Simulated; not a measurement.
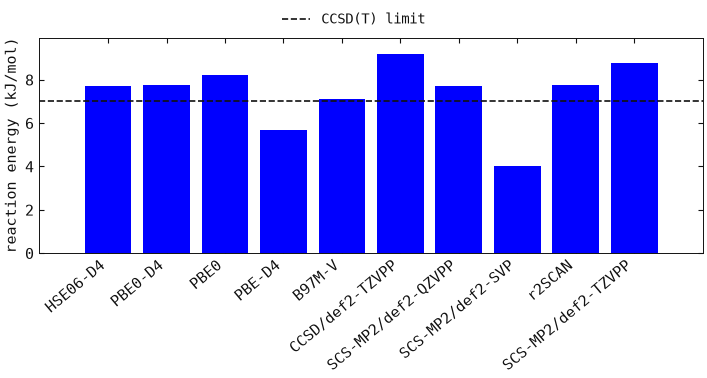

Electronic reaction energy of MgNH₂Br ([NH2][Mg][Br]) + CH₃ClSi (C[Si]Cl) [singlet] → MgNH₂Cl ([NH2][Mg][Cl]) + CH₃BrSi (C[Si]Br) [singlet] (SMILES in brackets) at several levels (functionals in def2-TZVPP unless a basis is named), isolated molecules at PBE0-D4 triple-zeta geometries, minima by their frequencies, no zero-point or thermal terms. The line is frozen-core CCSD(T) at the basis limit (MP2 extrapolated from triple and quadruple zeta, plus CCSD(T) less MP2 in a smaller set). No dispersion term is added to PBE0 and r2SCAN. The distance of CCSD/def2-TZVPP, SCS-MP2/def2-QZVPP, SCS-MP2/def2-SVP and SCS-MP2/def2-TZVPP to the limit includes basis error.

**Which level comes closest to the line (CCSD(T) limit), and which misses most?**

Closest B97M-V (7.1 kJ/mol), against 7.0 kJ/mol; farthest SCS-MP2/def2-SVP (4.0 kJ/mol).

**What do zero-point energy and temperature add?**

Zero-point change −0.1 kJ/mol; at 298.15 K and 1 bar the CCSD(T) limit plus thermal terms gives an enthalpy of reaction of 7.0 and a free energy of 6.9 kJ/mol (harmonic PBE0-D4 modes, ideal gas).

Caveats: no scalar relativity up to krypton; outer-core shells are correlated without core-valence functions, which makes the correlated values less sure.
